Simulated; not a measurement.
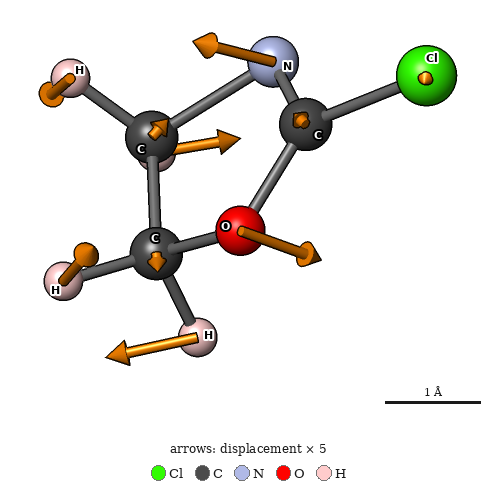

A relaxation of C3H4ClNO. The starting structure is drawn; orange arrows show the displacements, magnified 5 times. The two geometries are superimposed by the best rigid fit.

The picture is a ball-and-stick view, seen from a free direction.

The run was meant to prepare an end point of a later path (hydrogen shift) calculation, from a guessed geometry; whether the relaxed structure still is that end point isn't judged here.

The calculation used an electronic-structure code, RHF/def2-SVP.

Input
```yaml
crystal:
  periodic: [false, false, false]
  atoms:
    - { symbol: Cl, position_ang: [-2.4369, -0.5711, 1.7683] }
    - { symbol: C, position_ang: [-1.1362, -0.2726, 0.7598] }
    - { symbol: "N", position_ang: [-1.2891, -0.2125, -0.5405] }
    - { symbol: C, position_ang: [0.1991, -0.0534, -0.9969] }
    - { symbol: C, position_ang: [0.9225, 0.2839, 0.2231] }
    - { symbol: O, position_ang: [0.0973, -0.1024, 1.3178] }
    - { symbol: H, position_ang: [0.2353, 0.7125, -1.7579] }
    - { symbol: H, position_ang: [0.5052, -0.9942, -1.432] }
    - { symbol: H, position_ang: [1.1012, 1.386, 0.3622] }
    - { symbol: H, position_ang: [1.8846, -0.2275, 0.2991] }
basis:
  gaussian: { orbitals: def2-SVP }
hamiltonian:
  xc: hf
relax:
  f_tol: 0.02
  max_steps: 50
```

Run as
```bash
dft run input.yaml --threads 2 --pin off --max-ram 3072MiB --backend cpu --events-out ev --progress --plain --runs-dir out
```

### Describe the change and its energy.

The atom that moves furthest after the best rigid fit is O6 (0.23 Å). By element the largest moves are O 0.23 Å, N 0.22 Å, H 0.21 Å, C 0.06 Å, Cl 0.03 Å. Near-neighbour distances that change, for instance: N3–C4 1.565 → 1.455 Å, C4–C5 1.458 → 1.545 Å, C2–N3 1.311 → 1.239 Å, C2–O6 1.364 → 1.327 Å. Bond angles that change, for instance: C2–N3–C4 100.5° → 106.4°, Cl1–C2–N3 121.0° → 125.6°, Cl1–C2–O6 118.6° → 114.4°. Among other motions, torsion angles change about C4–C5 by about 20°. Over 8 geometry steps the energy falls by 13.2 kcal/mol. Largest force component: 4.6 eV/Å at the start, 0.0066 eV/Å at the end. Cost: 17 s on 2 threads of Arm Neoverse V1, on a shared host, peak memory 0.23 GiB.
